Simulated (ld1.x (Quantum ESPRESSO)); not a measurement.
**Te: generating and testing an ultrasoft potential**

Task: generate the file, and judge it by its errors in other configurations, its logarithmic derivatives, its ghosts and its cutoff.

The numbers are computed with ld1.x (Quantum ESPRESSO) 7.5 (PBE, scalar-relativistic, spin-unpolarised reference atom).

## (1) Starting point

Typed settings, in words:

| Property | Result |
| --- | --- |
| element | tellurium (Te, Z = 52) |
| type | ultrasoft |
| frozen core | [Kr] 4d10 |
| valence charge | 6 |
| reference configuration | 5s2 5p4 |
| partial waves | 5s (bound): rcut 1.35, rcutus 1.70 bohr; 5s channel at 2.05 Ry: rcut 1.35, rcutus 1.70 bohr; 5p (bound): rcut 1.60, rcutus 2.15 bohr; 5p channel at 0.85 Ry: rcut 1.60, rcutus 2.15 bohr; 5d channel at 0.35 Ry: rcut 1.35, rcutus 1.60 bohr |
| local potential | all-electron potential smoothed inside 1.60 bohr (lloc = -1) |
| core correction | a·sin(br)/r model core inside 1.00 bohr |
| augmentation charge | built from norm-conserving waves at rcut, not smoothed further |

The nodes and maxima of the atom's own shells, from an earlier all-electron run, set the scale for the radii.

All-electron outer shells of the reference configuration (PBE, scalar-relativistic, ld1.x):

```tsv
shell	level (eV)	outermost node (bohr)	outermost maximum (bohr)
4p	-114.41	0.38	0.74
4d	-41.65	0.36	0.81
5s	-15.11	0.91	1.80
5p	-5.95	1.00	2.17
```

## (2) Generating the potential

Input file Te.in:

```
 &input
   title='Te', zed=52., rel=1, dft='PBE', iswitch=3,
   config='[Kr] 4d10 5s2 5p4 5d-2',
   nld=3, rlderiv=2.35, eminld=-3.0, emaxld=5.0, deld=0.02
 /
 &inputp
   pseudotype=3, tm=.true., lloc=-1, rcloc=1.60,
   nlcc=.true., rcore=1.00,
   file_pseudopw='Te.UPF', file_wfcaegen='ae.wfc', file_wfcncgen='nc.wfc', file_beta='beta', file_chi='chi', file_wfcusgen='us.wfc'
 /
5
5S  1  0   2.00   0.00  1.35  1.70  0.0
5S  1  0   0.00   2.05  1.35  1.70  0.0
5P  2  1   4.00   0.00  1.60  2.15  0.0
5P  2  1   0.00   0.85  1.60  2.15  0.0
5D  3  2  -2.00   0.35  1.35  1.60  0.0
 &test
   configts(1)='5s2 5p4'
 /
```

Started as:

```sh
ld1.x < Te.in > Te.out
```

What the program wrote to Te.out (without the banner and most projector matrices):

```text
     Program LD1 v.7.5

     !!!!!!!!!!!!!!!!!!! WARNING !!!!!!!!!!!!!!!!!!!!!!!
     Message from routine ld1_readin:
     US requires at least two energies per channel 5D
     !!!!!!!!!!!!!!!!!!!!!!!!!!!!!!!!!!!!!!!!!!!!!!!!!!!
     --------------------------- All-electron run ----------------------------

     Te
     scalar relativistic calculation

     atomic number is 52.00
     dft =PBE   lsd =0 sic =0 latt =0  beta=0.20 tr2=1.0E-14
     Exchange-correlation= PBE
                           (   1   4   3   4   0   0   0)
     mesh =1245 r(mesh) =  99.36066 a.u. xmin = -7.00 dx = 0.01250
     1 Ry =  13.60569312 eV, c = 137.03599908

     n l     nl                  e(Ry)          e(Ha)          e(eV)
     1 0     1S 1( 2.00)     -2324.7109     -1162.3555    -31629.3034
     2 0     2S 1( 2.00)      -356.4935      -178.2468     -4850.3414
     2 1     2P 1( 6.00)      -320.0125      -160.0062     -4353.9918
     3 0     3S 1( 2.00)       -70.9437       -35.4718      -965.2379
     3 1     3P 1( 6.00)       -59.0864       -29.5432      -803.9118
     4 0     4S 1( 2.00)       -12.0823        -6.0411      -164.3877
     4 1     4P 1( 6.00)        -8.4089        -4.2045      -114.4091
     3 2     3D 1(10.00)       -41.1631       -20.5816      -560.0531
     4 2     4D 1(10.00)        -3.0615        -1.5307       -41.6533
     5 0     5S 1( 2.00)        -1.1104        -0.5552       -15.1083
     5 1     5P 1( 4.00)        -0.4375        -0.2188        -5.9531

     final scf error:  2.9E-15 reached in  25 iterations

     Etot =  -13588.969734 Ry,   -6794.484867 Ha, -184887.352059 eV

     Ekin =   14238.138353 Ry,    7119.069177 Ha,  193719.741078 eV
     Encl =  -32872.472217 Ry,  -16436.236108 Ha, -447252.769178 eV
     Eh   =    5396.402958 Ry,    2698.201479 Ha,   73421.802621 eV
     Exc  =    -351.038829 Ry,    -175.519414 Ha,   -4776.126579 eV

     normalization and overlap integrals

     s(1S/1S) =  1.000000  <r> =   0.0278  <r2> =    0.0010  r(max) =   0.0178
     s(2S/2S) =  1.000000  <r> =   0.1198  <r2> =    0.0169  r(max) =   0.1014
     s(2P/2P) =  1.000000  <r> =   0.1048  <r2> =    0.0134  r(max) =   0.0810
     s(3S/3S) =  1.000000  <r> =   0.3221  <r2> =    0.1186  r(max) =   0.2934
     s(3P/3P) =  1.000000  <r> =   0.3202  <r2> =    0.1189  r(max) =   0.2861
     s(4S/4S) =  1.000000  <r> =   0.7646  <r2> =    0.6608  r(max) =   0.7038
     s(4P/4P) =  1.000000  <r> =   0.8211  <r2> =    0.7688  r(max) =   0.7399
     s(3D/3D) =  1.000000  <r> =   0.2968  <r2> =    0.1043  r(max) =   0.2372
     s(4D/4D) =  1.000000  <r> =   0.9718  <r2> =    1.1108  r(max) =   0.8076
     s(5S/5S) =  1.000000  <r> =   2.0856  <r2> =    4.9430  r(max) =   1.7972
     s(5P/5P) =  1.000000  <r> =   2.6718  <r2> =    8.2888  r(max) =   2.1679

     ------------------------ End of All-electron run ------------------------

     --------------------- Generating US pseudopotential ---------------------

      Generating local potential from pseudized AE potential:
      Matching radius rcloc =   1.6000

      Local pseudo, rcloc= 1.606 Estimated cut-off energy=     9.67 Ry

      Computing core charge for nlcc:

       r > 1.01 : true rho core
       r < 1.01 : rho core = a sin(br)/r    a=  29.28  b=   2.48

      Integrated core pseudo-charge :  18.19

      Wfc   5S  rcut= 1.348  Using Troullier-Martins method
      Wfc-us  5S rcutus= 1.688  Estimated cut-off energy=    15.14 Ry

      Wfc   5S  rcut= 1.348  Using Troullier-Martins method
      Wfc-us  5S rcutus= 1.688  Estimated cut-off energy=    19.81 Ry

      Wfc   5P  rcut= 1.606  Using Troullier-Martins method
      Wfc-us  5P rcutus= 2.168  Estimated cut-off energy=    15.92 Ry

      Wfc   5P  rcut= 1.606  Using Troullier-Martins method
      Wfc-us  5P rcutus= 2.168  Estimated cut-off energy=    18.34 Ry

      Wfc   5D  rcut= 1.348  Using Troullier-Martins method
      Wfc-us  5D rcutus= 1.606  Estimated cut-off energy=    82.40 Ry

     ------------------- End of pseudopotential generation -------------------

     [... the all-electron block is printed once more ...]


     Computing logarithmic derivative in   2.35144
     Computing logarithmic derivative in   2.35144
     Computing the partial wave expansion
     R is outside the sphere for l=    0 j= 0.00
     R is outside the sphere for l=    0 j= 0.00
     R is outside the sphere for l=    1 j= 0.00
     R is outside the sphere for l=    1 j= 0.00
     R is outside the sphere for l=    2 j= 0.00

     ---------------------- Testing the pseudopotential ----------------------

     Te
     scalar relativistic calculation

     atomic number is 52.00   valence charge is  6.00
     dft =PBE   lsd =0 sic =0 latt =0  beta=0.20 tr2=1.0E-14
     mesh =1245 r(mesh) =  99.36066 xmin = -7.00 dx = 0.01250

     n l     nl             e AE (Ry)        e PS (Ry)    De AE-PS (Ry)
     1 0     5S   1( 2.00)       -1.11044       -1.11044        0.00001
     2 1     5P   1( 4.00)       -0.43754       -0.43755        0.00000

     eps = 4.0E-15  iter =  3

     Etot =  -13588.969734 Ry,   -6794.484867 Ha, -184887.352059 eV
     Etotps =   -53.175126 Ry,     -26.587563 Ha,    -723.484449 eV

     Ekin =       4.985290 Ry,       2.492645 Ha,      67.828329 eV
     Encl =     -34.712114 Ry,     -17.356057 Ha,    -472.282367 eV
     Ehrt =      13.151891 Ry,       6.575945 Ha,     178.940591 eV
     Ecxc =     -41.325758 Ry,     -20.662879 Ha,    -562.265579 eV
     (Ecc =     -36.787959 Ry,     -18.393979 Ha,    -500.525675 eV)
     Epseu=       4.725564 Ry,       2.362782 Ha,      64.294578 eV

     ---------------------- End of pseudopotential test ----------------------
```

It took 4.3 s on 1 thread of AMD EPYC 7R43, shared host. (Generation and the later configuration tests together.)

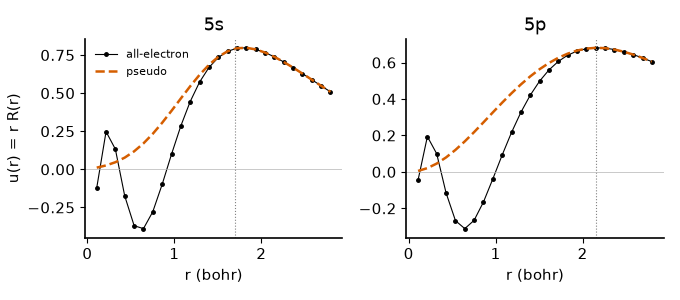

Bound waves of the atom and their pseudo partners (5s, 5p), with the matching radii dotted. The curves join 26 sampled radii, too few to resolve the innermost nodes.

## (3) Configuration tests

Input file Te.test.in:

```
 &input
   title='Te', zed=52., rel=1, dft='PBE', iswitch=2,
   config='[Kr] 4d10 5s2 5p4 5d-2'
 /
 &test
   file_pseudo='Te.UPF', nconf=8,
   configts(1)='5s2 5p4',
   configts(2)='5s2 5p3',
   configts(3)='5s2 5p2',
   configts(4)='5s2 5p1',
   configts(5)='5s1 5p5',
   configts(6)='5s0 5p6',
   configts(7)='5s2 5p3.5',
   configts(8)='5s2 5p4.3'
 /
```

Started as:

```sh
ld1.x < Te.test.in > Te.test.out
```

Te.test.out, the pseudopotential blocks:

```text
     ---------------------- Testing the pseudopotential ----------------------

     Te
     scalar relativistic calculation

     atomic number is 52.00   valence charge is  6.00
     dft =PBE   lsd =0 sic =0 latt =0  beta=0.20 tr2=1.0E-14
     mesh =1245 r(mesh) =  99.36066 xmin = -7.00 dx = 0.01250

     n l     nl             e AE (Ry)        e PS (Ry)    De AE-PS (Ry)
     1 0     5S   1( 2.00)       -1.11044       -1.11044        0.00001
     2 1     5P   1( 4.00)       -0.43754       -0.43755        0.00000

     eps = 4.0E-15  iter =  3

     Etot =  -13588.969734 Ry,   -6794.484867 Ha, -184887.352059 eV
     Etotps =   -53.175126 Ry,     -26.587563 Ha,    -723.484449 eV

     Ekin =       4.985290 Ry,       2.492645 Ha,      67.828329 eV
     Encl =     -34.712114 Ry,     -17.356057 Ha,    -472.282367 eV
     Ehrt =      13.151891 Ry,       6.575945 Ha,     178.940591 eV
     Ecxc =     -41.325758 Ry,     -20.662879 Ha,    -562.265579 eV
     (Ecc =     -36.787959 Ry,     -18.393979 Ha,    -500.525675 eV)
     Epseu=       4.725564 Ry,       2.362782 Ha,      64.294578 eV

     ---------------------- End of pseudopotential test ----------------------

     ---------------------- Testing the pseudopotential ----------------------

     Te
     scalar relativistic calculation

     atomic number is 52.00   valence charge is  6.00
     dft =PBE   lsd =0 sic =0 latt =0  beta=0.20 tr2=1.0E-14
     mesh =1245 r(mesh) =  99.36066 xmin = -7.00 dx = 0.01250

     n l     nl             e AE (Ry)        e PS (Ry)    De AE-PS (Ry)
     1 0     5S   1( 2.00)       -1.72300       -1.72445        0.00145
     2 1     5P   1( 3.00)       -1.00564       -1.00637        0.00073

     eps = 3.4E-16  iter =  6

     Etot =  -13588.254684 Ry,   -6794.127342 Ha, -184877.623306 eV
     Etotps =   -52.459626 Ry,     -26.229813 Ha,    -713.749570 eV
     dEtot_ae =       0.715050 Ry
     dEtot_ps =       0.715500 Ry,   Delta E=      -0.000450 Ry

     Ekin =       4.579275 Ry,       2.289638 Ha,      62.304213 eV
     Encl =     -30.661921 Ry,     -15.330960 Ha,    -417.176686 eV
     Ehrt =       9.786829 Ry,       4.893415 Ha,     133.156595 eV
     Ecxc =     -40.791194 Ry,     -20.395597 Ha,    -554.992474 eV
     (Ecc =     -36.787959 Ry,     -18.393979 Ha,    -500.525675 eV)
     Epseu=       4.627385 Ry,       2.313693 Ha,      62.958781 eV

     ---------------------- End of pseudopotential test ----------------------

     ---------------------- Testing the pseudopotential ----------------------

     Te
     scalar relativistic calculation

     atomic number is 52.00   valence charge is  6.00
     dft =PBE   lsd =0 sic =0 latt =0  beta=0.20 tr2=1.0E-14
     mesh =1245 r(mesh) =  99.36066 xmin = -7.00 dx = 0.01250

     n l     nl             e AE (Ry)        e PS (Ry)    De AE-PS (Ry)
     1 0     5S   1( 2.00)       -2.40445       -2.40966        0.00521  !
     2 1     5P   1( 2.00)       -1.63930       -1.64239        0.00309

     eps = 1.4E-15  iter =  6

     Etot =  -13586.937253 Ry,   -6793.468626 Ha, -184859.698744 eV
     Etotps =   -51.140121 Ry,     -25.570060 Ha,    -695.796791 eV
     dEtot_ae =       2.032481 Ry
     dEtot_ps =       2.035005 Ry,   Delta E=      -0.002524 Ry

     Ekin =       3.911069 Ry,       1.955535 Ha,      53.212810 eV
     Encl =     -25.959377 Ry,     -12.979689 Ha,    -353.195319 eV
     Ehrt =       6.668455 Ry,       3.334227 Ha,      90.728948 eV
     Ecxc =     -40.168505 Ry,     -20.084253 Ha,    -546.520356 eV
     (Ecc =     -36.787959 Ry,     -18.393979 Ha,    -500.525675 eV)
     Epseu=       4.408237 Ry,       2.204119 Ha,      59.977126 eV

     ---------------------- End of pseudopotential test ----------------------

     ---------------------- Testing the pseudopotential ----------------------

     Te
     scalar relativistic calculation

     atomic number is 52.00   valence charge is  6.00
     dft =PBE   lsd =0 sic =0 latt =0  beta=0.20 tr2=1.0E-14
     mesh =1245 r(mesh) =  99.36066 xmin = -7.00 dx = 0.01250

     n l     nl             e AE (Ry)        e PS (Ry)    De AE-PS (Ry)
     1 0     5S   1( 2.00)       -3.13782       -3.15028        0.01247  !
     2 1     5P   1( 1.00)       -2.32305       -2.33130        0.00825  !

     eps = 1.8E-16  iter =  7

     Etot =  -13584.960316 Ry,   -6792.480158 Ha, -184832.801151 eV
     Etotps =   -49.157270 Ry,     -24.578635 Ha,    -668.818735 eV
     dEtot_ae =       4.009418 Ry
     dEtot_ps =       4.017856 Ry,   Delta E=      -0.008438 Ry

     Ekin =       2.971252 Ry,       1.485626 Ha,      40.425947 eV
     Encl =     -20.696620 Ry,     -10.348310 Ha,    -281.591865 eV
     Ehrt =       3.999893 Ry,       1.999946 Ha,      54.421313 eV
     Ecxc =     -39.483107 Ry,     -19.741554 Ha,    -537.195040 eV
     (Ecc =     -36.787959 Ry,     -18.393979 Ha,    -500.525675 eV)
     Epseu=       4.051312 Ry,       2.025656 Ha,      55.120910 eV

     ---------------------- End of pseudopotential test ----------------------

     ---------------------- Testing the pseudopotential ----------------------

     Te
     scalar relativistic calculation

     atomic number is 52.00   valence charge is  6.00
     dft =PBE   lsd =0 sic =0 latt =0  beta=0.20 tr2=1.0E-14
     mesh =1245 r(mesh) =  99.36066 xmin = -7.00 dx = 0.01250

     n l     nl             e AE (Ry)        e PS (Ry)    De AE-PS (Ry)
     1 0     5S   1( 1.00)       -1.16552       -1.16862        0.00309
     2 1     5P   1( 5.00)       -0.47804       -0.47853        0.00050

     eps = 2.7E-16  iter =  7

     Etot =  -13588.289507 Ry,   -6794.144754 Ha, -184878.097105 eV
     Etotps =   -52.493542 Ry,     -26.246771 Ha,    -714.211029 eV
     dEtot_ae =       0.680227 Ry
     dEtot_ps =       0.681584 Ry,   Delta E=      -0.001357 Ry

     Ekin =       5.464661 Ry,       2.732330 Ha,      74.350496 eV
     Encl =     -33.764735 Ry,     -16.882368 Ha,    -459.392627 eV
     Ehrt =      12.884008 Ry,       6.442004 Ha,     175.295861 eV
     Ecxc =     -41.164669 Ry,     -20.582334 Ha,    -560.073851 eV
     (Ecc =     -36.787959 Ry,     -18.393979 Ha,    -500.525675 eV)
     Epseu=       4.087193 Ry,       2.043596 Ha,      55.609092 eV

     ---------------------- End of pseudopotential test ----------------------

     ---------------------- Testing the pseudopotential ----------------------

     Te
     scalar relativistic calculation

     atomic number is 52.00   valence charge is  6.00
     dft =PBE   lsd =0 sic =0 latt =0  beta=0.20 tr2=1.0E-14
     mesh =1245 r(mesh) =  99.36066 xmin = -7.00 dx = 0.01250

     n l     nl             e AE (Ry)        e PS (Ry)    De AE-PS (Ry)
     1 0     5S   1( 0.00)       -1.21726       -1.22366        0.00640  !
     2 1     5P   1( 6.00)       -0.51619       -0.51735        0.00116

     eps = 7.6E-16  iter =  7

     Etot =  -13587.595200 Ry,   -6793.797600 Ha, -184868.650577 eV
     Etotps =   -51.795272 Ry,     -25.897636 Ha,    -704.710580 eV
     dEtot_ae =       1.374534 Ry
     dEtot_ps =       1.379854 Ry,   Delta E=      -0.005320 Ry

     Ekin =       5.990075 Ry,       2.995037 Ha,      81.499117 eV
     Encl =     -32.838969 Ry,     -16.419484 Ha,    -446.796928 eV
     Ehrt =      12.651575 Ry,       6.325787 Ha,     172.133440 eV
     Ecxc =     -41.012709 Ry,     -20.506355 Ha,    -558.006337 eV
     (Ecc =     -36.787959 Ry,     -18.393979 Ha,    -500.525675 eV)
     Epseu=       3.414756 Ry,       1.707378 Ha,      46.460128 eV

     ---------------------- End of pseudopotential test ----------------------

     ---------------------- Testing the pseudopotential ----------------------

     Te
     scalar relativistic calculation

     atomic number is 52.00   valence charge is  6.00
     dft =PBE   lsd =0 sic =0 latt =0  beta=0.20 tr2=1.0E-14
     mesh =1245 r(mesh) =  99.36066 xmin = -7.00 dx = 0.01250

     n l     nl             e AE (Ry)        e PS (Ry)    De AE-PS (Ry)
     1 0     5S   1( 2.00)       -1.40661       -1.40711        0.00050
     2 1     5P   1( 3.50)       -0.71205       -0.71228        0.00022

     eps = 1.7E-16  iter =  6

     Etot =  -13588.683276 Ry,   -6794.341638 Ha, -184883.454598 eV
     Etotps =   -52.888548 Ry,     -26.444274 Ha,    -719.585360 eV
     dEtot_ae =       0.286458 Ry
     dEtot_ps =       0.286578 Ry,   Delta E=      -0.000120 Ry

     Ekin =       4.814746 Ry,       2.407373 Ha,      65.507957 eV
     Encl =     -32.777085 Ry,     -16.388543 Ha,    -445.954965 eV
     Ehrt =      11.455141 Ry,       5.727571 Ha,     155.855138 eV
     Ecxc =     -41.071573 Ry,     -20.535787 Ha,    -558.807225 eV
     (Ecc =     -36.787959 Ry,     -18.393979 Ha,    -500.525675 eV)
     Epseu=       4.690223 Ry,       2.345111 Ha,      63.813734 eV

     ---------------------- End of pseudopotential test ----------------------

     ---------------------- Testing the pseudopotential ----------------------

     Te
     scalar relativistic calculation

     atomic number is 52.00   valence charge is  6.00
     dft =PBE   lsd =0 sic =0 latt =0  beta=0.20 tr2=1.0E-14
     mesh =1245 r(mesh) =  99.36066 xmin = -7.00 dx = 0.01250

     n l     nl             e AE (Ry)        e PS (Ry)    De AE-PS (Ry)
     1 0     5S   1( 2.00)       -0.94445       -0.94431       -0.00013
     2 1     5P   1( 4.30)       -0.28375       -0.28371       -0.00004

     eps = 2.1E-16  iter =  6

     Etot =  -13589.077670 Ry,   -6794.538835 Ha, -184888.820609 eV
     Etotps =   -53.283086 Ry,     -26.641543 Ha,    -724.953321 eV
     dEtot_ae =      -0.107936 Ry
     dEtot_ps =      -0.107960 Ry,   Delta E=       0.000024 Ry

     Ekin =       5.056489 Ry,       2.528245 Ha,      68.797039 eV
     Encl =     -35.775098 Ry,     -17.887549 Ha,    -486.745007 eV
     Ehrt =      14.163564 Ry,       7.081782 Ha,     192.705099 eV
     Ecxc =     -41.463165 Ry,     -20.731582 Ha,    -564.135094 eV
     (Ecc =     -36.787959 Ry,     -18.393979 Ha,    -500.525675 eV)
     Epseu=       4.735124 Ry,       2.367562 Ha,      64.424641 eV

     ---------------------- End of pseudopotential test ----------------------
```

Excitation and ionisation energies from 5s2 5p4, with the error of the potential.

```csv
valence configuration,charge,ΔE all-electron (eV),error AE − PS (meV)
5s2 5p3,+1,9.729,-6.1
5s2 5p2,+2,27.653,-34
5s2 5p1,+3,54.551,-115
5s1 5p5,0,9.255,-18
5s0 5p6,0,18.701,-72
5s2 5p3.5,+0.5,3.897,-1.6
5s2 5p4.3,-0.3,-1.469,+0.3
```

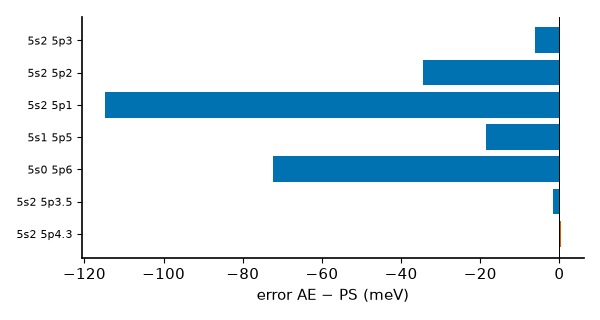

Error of the potential in each test configuration.

## (4) Logarithmic derivatives

Taken from the files of the generation run. The phase is arctan(r·u′/u) with u = r·R, unwrapped, with energies in Ry. A pole is an energy at which the radial function vanishes at the test radius. The pseudo phase is shifted by a multiple of π to meet the all-electron one at the reference energy. Levels narrower than the energy grid can be missing from the poles. Left out: d, where the overlap operator is not positive , so their phases aren't trusted. The last column is the largest difference on the grid between −1 and +1 Ry.

| channel | radius (bohr) | reference (Ry) | poles AE | poles PS | window around the reference with phases within 0.05 rad (Ry) | largest difference near zero (rad) |
| --- | --- | --- | --- | --- | --- | --- |
| s | 2.35 | -1.11 | 0.59 | -2.83, 0.59 | -2.8 to 5.0 | 0.000 |
| p | 2.35 | -0.44 | 2.11 | 2.11 | below 4.8 | 0.000 |

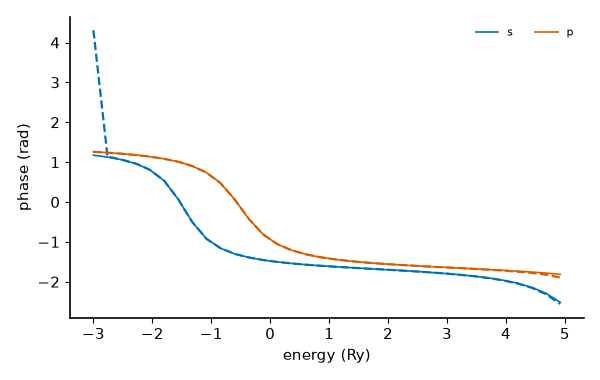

All-electron (solid) and pseudo (dashed) phases against energy.

## (5) Plane-wave convergence, by spherical Bessel functions

This step uses the generator's waves and projectors in a separate script. Basis: spherical Bessel functions vanishing at 20 bohr, q² up to the cutoff; potential fixed at the reference.

No cutoffs are read. The overlap operator is not positive in d (lowest eigenvalue -0.030), so the test is not defined there. Ghost test: ghost state, bound below the all-electron valence or empty levels of the same l: s at -33.3 eV (d not tested).

## (6) What came out

| quantity | value |
| --- | --- |
| cutoffs | not determined |
| bound ghosts | s at -33.32 eV |
| largest test error (AE − PS) | -115 meV, for 5s2 5p1 |
| largest phase difference near zero energy, channels read | 0.000 rad |
| lowest eigenvalue of the overlap (Bessel basis) | -0.030 (d) |

A bound ghost (s) makes it unfit for use: electrons can fall into a state that the atom doesn't have. The overlap operator is not positive definite in d, so a plane-wave run would break down once the basis is large enough. By total energies transferability is fair for so large an energy: the largest error is 115 meV on 54.6 eV, for 5s2 5p1. That test lies far up in energy; among those under 40 eV, nearer to bonding, the largest error is 72 meV. No cutoffs are read. Near zero energy the phases of the channels with partial waves that could be evaluated agree within 0.001 rad. The pseudo curves have a pole with no partner nearby in the atom's: s at -2.83 Ry.
